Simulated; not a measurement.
# Calculations on SiH5F

### Relaxation

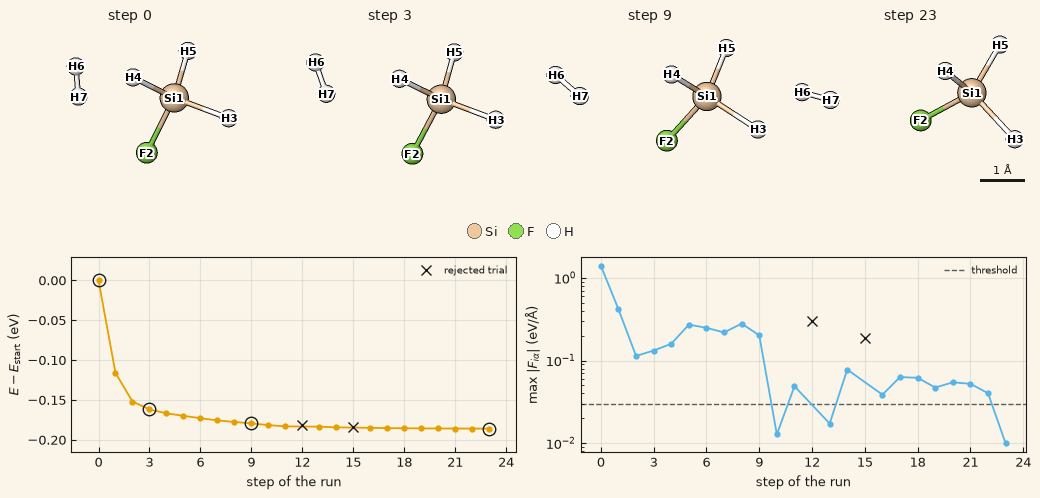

Frames of a relaxation of SiH5F, marked on the history of the run. Style: ball-and-stick. Shown at a tilt.

The run was meant to prepare an end point of a later path (reaction) calculation, from a guessed geometry; whether the relaxed structure still is that end point isn't judged here.

Method: RKS B3LYP/def2-SVP. Set-up: no spin polarisation; force threshold 0.03 eV/Å; at most 50 steps.

Q: What happens along the run?

A: The energy falls by 0.186 eV in 21 accepted moves (23 points after the start). The largest force component goes from 1.4 to 0.0099 eV/Å. The line search rejected the trial steps at points 12, 15 of the run, counted from 0. The forces were under the threshold at step 10 (counted from 0), but the run went on from there. The atom that moves furthest after the best rigid fit is H6 (1.67 Å). By element the largest moves are H 1.67 Å, F 0.77 Å, Si 0.51 Å. Near-neighbour distances that change, for instance: H6–H7 0.717 → 0.761 Å, Si1–F2 1.613 → 1.632 Å. The run took 31 s on 1 thread of Arm Neoverse V1 (shared host), peak memory 0.11 GiB. From step 0 to 3: H6 moves most (0.55 Å), energy −0.162 eV. From step 3 to 9: H6 moves most (0.64 Å), energy −0.018 eV. From step 9 to 23: H6 moves most (0.56 Å), energy −0.006 eV.

```csv
step,"E − E(0), eV","largest force component, eV/Å",note
0,0.0000,1.4061,
1,-0.1160,0.4171,
2,-0.1518,0.1136,
3,-0.1617,0.1319,
4,-0.1666,0.1594,
5,-0.1698,0.2716,
6,-0.1728,0.2487,
7,-0.1755,0.2186,
8,-0.1774,0.2796,
9,-0.1793,0.2016,
10,-0.1814,0.0127,
11,-0.1830,0.0489,
12,-0.1810,0.3024,rejected
13,-0.1833,0.0173,
14,-0.1842,0.0777,
15,-0.1842,0.1899,rejected
16,-0.1848,0.0386,
17,-0.1852,0.0631,
18,-0.1854,0.0617,
19,-0.1856,0.0471,
20,-0.1856,0.0544,
21,-0.1857,0.0523,
22,-0.1857,0.0401,
23,-0.1858,0.0099,
```

### Relaxation

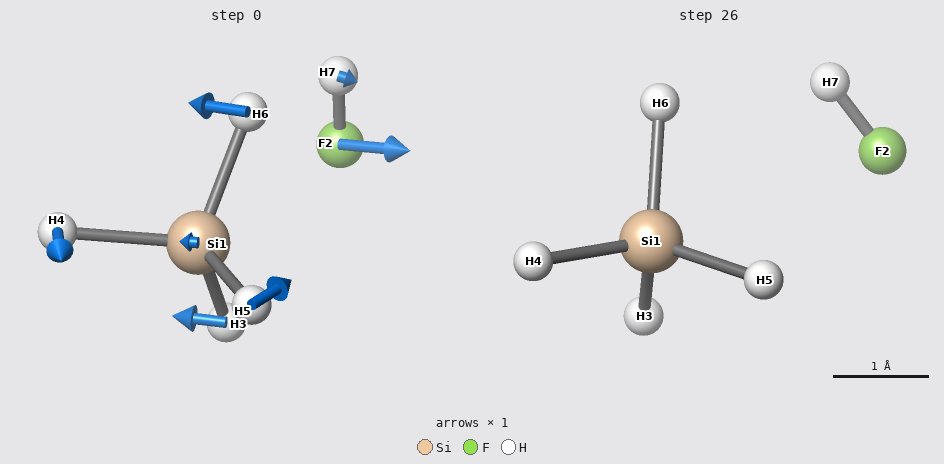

The structure of SiH5F before (left) and after (right) a relaxation, at one scale. The blue arrows give the displacements, at their true length.

Style: ball-and-stick. Shown from a free direction.

The run was meant to prepare an end point of a later path (reaction) calculation, from a guessed geometry; whether the relaxed structure still is that end point isn't judged here.

Level of theory: RKS B3LYP/def2-SVP.

Input file:
```yaml
crystal:
  periodic: [false, false, false]
  atoms:
    - { symbol: Si, position_ang: [-0.395105, 4.8e-05, -0.401455] }
    - { symbol: F, position_ang: [0.037256, 0.002521, 2.375138] }
    - { symbol: H, position_ang: [0.979092, -0.000471, 0.140534] }
    - { symbol: H, position_ang: [-0.585188, 1.212466, -1.2536] }
    - { symbol: H, position_ang: [-0.586217, -1.212409, -1.253361] }
    - { symbol: H, position_ang: [-1.49822, 0.000475, 0.57357] }
    - { symbol: H, position_ang: [-0.885918, -0.00263, 2.330674] }
basis:
  gaussian: { orbitals: def2-SVP }
hamiltonian:
  xc: b3lyp
relax:
  f_tol: 0.03
  max_steps: 50
output:
  orbitals: {}
```

Command:
```bash
dft run input.yaml --threads 1 --pin off --max-ram 2048MiB --backend cpu --events-out ev --progress --plain --runs-dir out
```

### Describe what moved and what it gained.

The atom that moves furthest after the best rigid fit is F2 (0.85 Å). Largest moves by element: F 0.85 Å, H 0.74 Å, Si 0.21 Å. Among the contacts that change: Si1–H6 1.472 → 1.496 Å, Si1–H3 1.477 → 1.487 Å. Bond angles that change, for instance: H3–Si1–H6 117.0° → 109.5°, H5–Si1–H6 106.4° → 109.5°. Over 21 accepted moves (26 points after the start) the energy falls by 21.2 kJ/mol. Largest force component: 0.83 eV/Å at the start, 0.017 eV/Å at the end. The line search rejected the trial steps at points 4, 9, 11, 20, 25 of the run, counted from 0. The forces were under the threshold at step 12 (counted from 0), but the run went on from there.

### Path

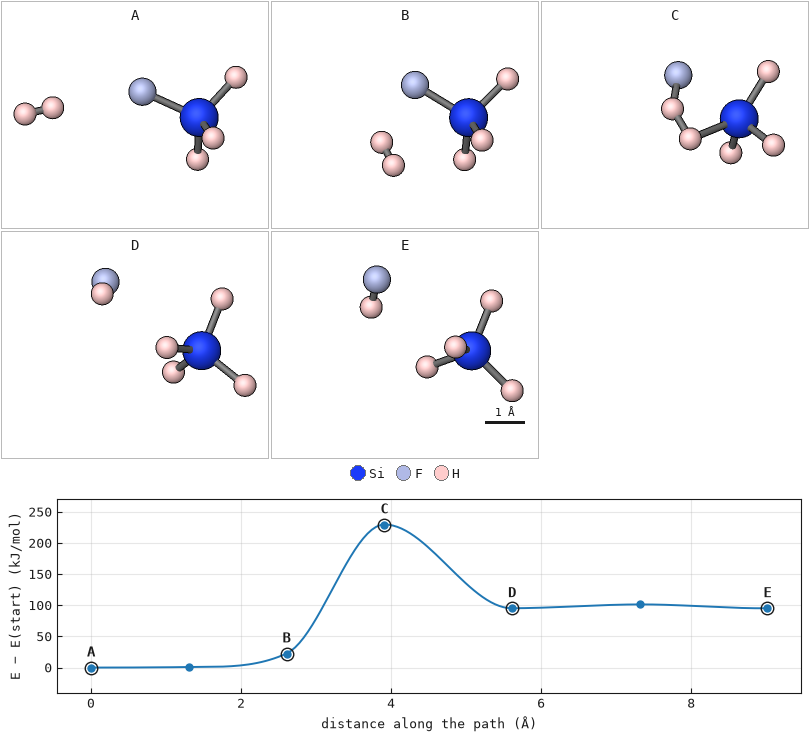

A nudged-elastic-band calculation for SiH₅F, made up at the start of SiH3F and H₂. Images are numbered from 0 (start) to 6 (end). Frames A to E are images 0, 2, 3, 4, 6. The picture is a ball-and-stick view, seen at a tilt.

The calculation used an electronic-structure code, RKS B3LYP/def2-SVP.

The input:
```yaml
crystal:
  periodic: [false, false, false]
  atoms:
    - { symbol: Si, position_ang: [0.565805, 0.0, -0.399729] }
    - { symbol: F, position_ang: [-0.257639, 0.0, 1.009531] }
    - { symbol: H, position_ang: [2.019661, 0.0, -0.09014] }
    - { symbol: H, position_ang: [0.196992, 1.22228, -1.161623] }
    - { symbol: H, position_ang: [0.196992, -1.22228, -1.161623] }
    - { symbol: H, position_ang: [-3.181552, 1.0e-06, 2.29883] }
    - { symbol: H, position_ang: [-2.474561, -1.0e-06, 2.016252] }
basis:
  gaussian: { orbitals: def2-SVP }
hamiltonian:
  xc: b3lyp
neb:
  order_check: false
  images: 5
  f_tol: 0.03
  max_iterations: 60
  final_atoms:
    - { symbol: Si, position_ang: [-0.1161427, 0.33943307, -0.35804955] }
    - { symbol: F, position_ang: [-0.84648233, -1.22039797, 2.22101028] }
    - { symbol: H, position_ang: [1.0780326, 0.48123448, 0.51626551] }
    - { symbol: H, position_ang: [0.02661527, 1.2298742, -1.54568635] }
    - { symbol: H, position_ang: [-0.28127301, -1.06785432, -0.80782676] }
    - { symbol: H, position_ang: [-1.3375661, 0.77195774, 0.39039312] }
    - { symbol: H, position_ang: [-1.45748574, -0.53424721, 2.09539175] }
  initial_path:
    images:
      - { positions_ang: [[0.565805, 0.0, -0.399729], [-0.257639, 0.0, 1.009531], [2.019661, 0.0, -0.09014], [0.196992, 1.22228, -1.161623], [0.196992, -1.22228, -1.161623], [-3.181552, 1.0e-06, 2.29883], [-2.474561, -1.0e-06, 2.016252]] }
      - { positions_ang: [[0.39185068, 0.0, -0.24686656], [-0.24300722, -9.0e-08, 1.33357676], [1.83748175, -2.0e-08, -0.14014546], [-0.05969981, 1.21198671, -0.94587498], [-0.05969987, -1.21198662, -0.9458751], [-2.68276064, 7.0e-07, 1.66158392], [-2.11846689, -6.9e-07, 1.79509942]] }
      - { positions_ang: [[0.21789636, 1.0e-08, -0.09400411], [-0.22837544, -1.7e-07, 1.65762251], [1.65530249, -3.0e-08, -0.19015092], [-0.31639163, 1.20169343, -0.73012696], [-0.31639174, -1.20169324, -0.7301272], [-2.18396928, 3.9e-07, 1.02433784], [-1.76237277, -3.8e-07, 1.57394684]] }
      - { positions_ang: [[0.04394205, 1.0e-08, 0.05885833], [-0.21374365, -2.6e-07, 1.98166827], [1.47312324, -5.0e-08, -0.24015638], [-0.57308344, 1.19140014, -0.51437894], [-0.57308361, -1.19139986, -0.5143793], [-1.68517792, 9.0e-08, 0.38709176], [-1.40627866, -8.0e-08, 1.35279425]] }
      - { positions_ang: [[-0.00941954, 0.11314437, -0.08011096], [-0.42465655, -0.40679949, 2.06144894], [1.34142636, 0.16041146, 0.01198425], [-0.37318387, 1.20422483, -0.85814808], [-0.47581341, -1.15021801, -0.61219512], [-1.56930731, 0.2573193, 0.38819221], [-1.42334768, -0.17808245, 1.60032675]] }
      - { positions_ang: [[-0.06278112, 0.22628872, -0.21908026], [-0.63556944, -0.81359873, 2.14122961], [1.20972948, 0.32082297, 0.26412488], [-0.1732843, 1.21704952, -1.20191721], [-0.37854321, -1.10903616, -0.71001094], [-1.45343671, 0.51463852, 0.38929266], [-1.44041671, -0.35616483, 1.84785925]] }
      - { positions_ang: [[-0.1161427, 0.33943307, -0.35804955], [-0.84648233, -1.22039797, 2.22101028], [1.0780326, 0.48123448, 0.51626551], [0.02661527, 1.2298742, -1.54568635], [-0.28127301, -1.06785432, -0.80782676], [-1.3375661, 0.77195774, 0.39039312], [-1.45748574, -0.53424721, 2.09539175]] }
```

Run as
```bash
dft run input.yaml --threads 1 --pin off --max-ram 2048MiB --backend cpu --events-out ev --progress --plain --runs-dir out
```

> What happens along the path, and what is the barrier?

The highest point, image 3, lies 229.7 kJ/mol above the start and 134.5 kJ/mol above the end; the end is at +95.2 kJ/mol relative to the start. The path has more than one stage, and so few images may leave a stage unresolved. Breaking: H–H (0.76 → 2.15 Å), F–Si (1.63 → 3.10 Å). Forming: F–H (2.43 → 0.93 Å), H–Si (4.62 → 1.50 Å). The band converged in 24 iterations. The largest component of the band force went from 12 to 0.019 eV/Å. The climbing image converged on the top of the path. Its vibrational analysis gives one imaginary mode (1173i cm⁻¹), as a transition state must have.

Limits of the set-up: the start holds two separate molecules, 2.4 Å apart at their closest, whose relative position is a soft coordinate and is computed without a dispersion correction.
